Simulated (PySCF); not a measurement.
```yaml
atoms:
  - { symbol: N, position_ang: [2.7585, -1.3928, 0.1661] }
  - { symbol: C, position_ang: [1.7860, -0.8354, 0.4166] }
  - { symbol: C, position_ang: [0.5834, -0.1566, 0.6864] }
  - { symbol: Si, position_ang: [-1.0234, -1.0792, 0.0832] }
  - { symbol: C, position_ang: [-1.3718, 0.5450, -0.7823] }
  - { symbol: Si, position_ang: [0.2602, 1.3991, -0.4413] }
  - { symbol: H, position_ang: [0.5478, 0.0871, 1.7479] }
  - { symbol: H, position_ang: [-1.9080, -1.4859, 1.1791] }
  - { symbol: H, position_ang: [-0.7310, -2.2166, -0.7860] }
  - { symbol: H, position_ang: [-2.3259, 0.9872, -1.0264] }
  - { symbol: H, position_ang: [1.1849, 1.4838, -1.5697] }
  - { symbol: H, position_ang: [0.2404, 2.6636, 0.3005] }
```

Geometry: GFN2-xTB.

Theory: UKS B3LYP, pcH-1 on C H N Si, non-relativistic, mean-field spin-orbit, GIAO in PySCF 2.14.0, density-fitted response routines.

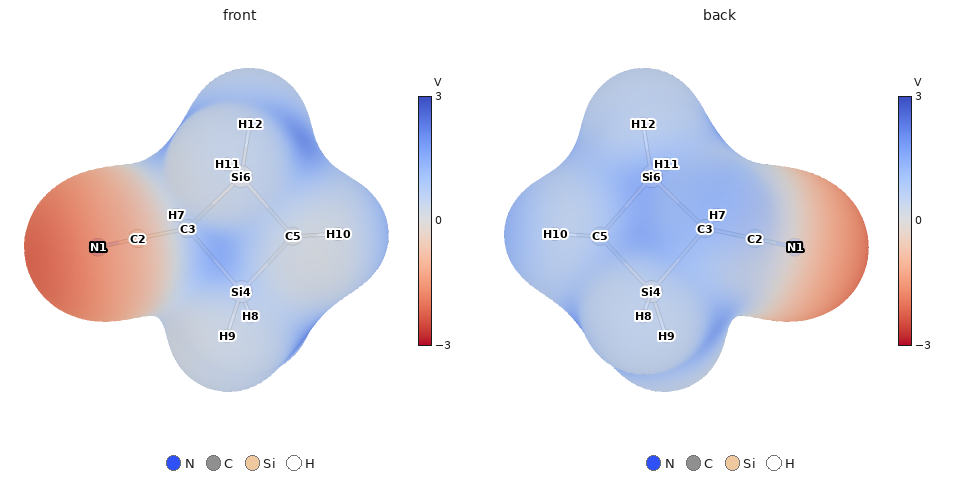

C3H6NSi2 (SMILES N#CC1[SiH2][CH][SiH2]1) (doublet). The electrostatic potential painted on the density surface at 0.002 e/bohr³, seen from the front and from behind; the colour scale runs from red (negative) to blue (positive).

### Describe the electrostatic potential map.

The most negative region (about −2.2 V) lies over N1, the most positive (about +1.9 V) over Si4 and Si6. N1 is a likely acceptor of a hydrogen bond.

The PySCF run behind this (12 atoms in its input) took 81 s of wall time on one thread of Arm Neoverse N1, with a peak memory of 0.88 GiB. The host was shared with other jobs, which can slow a run.
